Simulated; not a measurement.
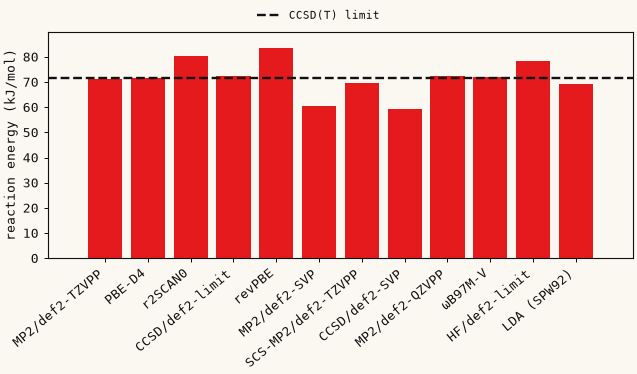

Electronic reaction energy of CH₇AlGe ([AlH2][CH2][GeH3]) + CH₄Cl₂Si (C[SiH](Cl)Cl) → C₂H₈Cl₂GeSi (Cl[SiH](Cl)C[CH2][GeH3]) + AlH₃ ([AlH3]) (SMILES in brackets) at several levels (functionals in def2-TZVPP unless a basis is named), isolated molecules at PBE0-D4 triple-zeta geometries, minima by their frequencies, no zero-point or thermal terms. The line is frozen-core CCSD(T) at the basis limit (MP2 extrapolated from triple and quadruple zeta, plus CCSD(T) less MP2 in a smaller set). No dispersion term is added to r2SCAN0 and revPBE. The distance of MP2/def2-TZVPP, MP2/def2-SVP, SCS-MP2/def2-TZVPP, CCSD/def2-SVP and MP2/def2-QZVPP to the limit includes basis error.

> What range do the values span, the line included?

From 59.4 kJ/mol (CCSD/def2-SVP) to 83.3 kJ/mol (revPBE).

> Give the values.

```tsv
level	kJ/mol	less CCSD(T) limit
MP2/def2-TZVPP	71.3	−0.2
PBE-D4	71.6	0.0
r2SCAN0	80.2	8.7
CCSD/def2-limit	72.5	0.9
revPBE	83.3	11.8
MP2/def2-SVP	60.6	−11.0
SCS-MP2/def2-TZVPP	69.7	−1.9
CCSD/def2-SVP	59.4	−12.2
MP2/def2-QZVPP	72.6	1.0
ωB97M-V	71.8	0.3
HF/def2-limit	78.2	6.6
LDA (SPW92)	69.2	−2.3
CCSD(T) limit	71.5	0.0
```

Note: no scalar relativity up to krypton; outer-core shells are correlated without core-valence functions, which makes the correlated values less sure; one conformer of each flexible molecule.
